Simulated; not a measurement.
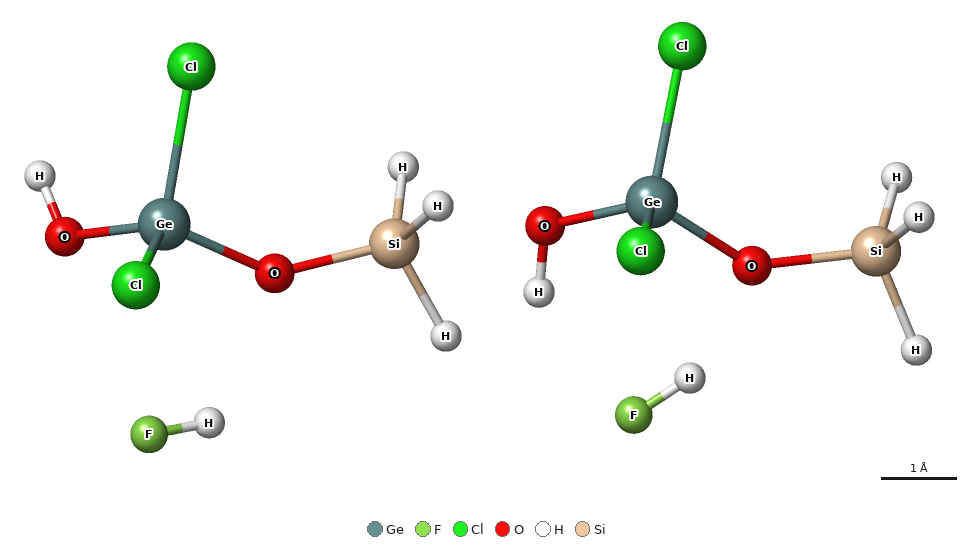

Two geometries of GeSiH$_{5}$O$_{2}$Cl$_{2}$F, drawn at one scale. One is the start of a relaxation, the other its converged end. The picture is a ball-and-stick view, seen at a tilt.

Theory: RHF/def2-SVP. Settings: no spin polarisation; force threshold 0.03 eV/Å; at most 50 steps.

> Which geometry has the lower energy?

The right one is the relaxed one. The run was meant to prepare an end point of a later path (reaction) calculation, from a guessed geometry; whether the relaxed structure still is that end point isn't judged here. After 39 accepted moves (47 points after the start) the energy has fallen by 6.31 kcal/mol. The largest force component goes from 0.49 to 0.029 eV/Å. The line search rejected the trial steps at points 1, 4, 9, 16, 18, 22, 26, 32 of the run, counted from 0. An H atom moves most after the best rigid fit: 1.59 Å. Largest moves by element: H 1.59 Å, F 0.92 Å, Cl 0.56 Å, O 0.33 Å, Ge 0.31 Å, Si 0.15 Å. Some distances before and after: Cl–Ge 2.154 → 2.124 Å, O–Si 1.663 → 1.676 Å, Cl–Ge 2.116 → 2.127 Å, Ge–O 1.725 → 1.719 Å. Among the angles between lasting bonds that change: Cl–Ge–O 110.8° → 107.6°, Cl–Ge–O 105.6° → 108.8°, O–Ge–O 111.8° → 109.0°. Among other motions, groups turn about Ge–O by about 150°.

Limits of the set-up: the start holds two separate molecules, 2.2 Å apart at their closest, whose relative position is a soft coordinate and is computed without a dispersion correction; Hartree-Fock leaves out electron correlation.

The run behind this (12 atoms in its input) took 3.5 min of wall time on 4 threads of Arm Neoverse N1, with a peak memory of 0.52 GiB. Launch command: `dft run input.yaml --threads 4 --pin off --max-ram 5120MiB --backend cpu --events-out ev --progress --plain --runs-dir out`. The host was shared, so the time is rough. The program was a development build.
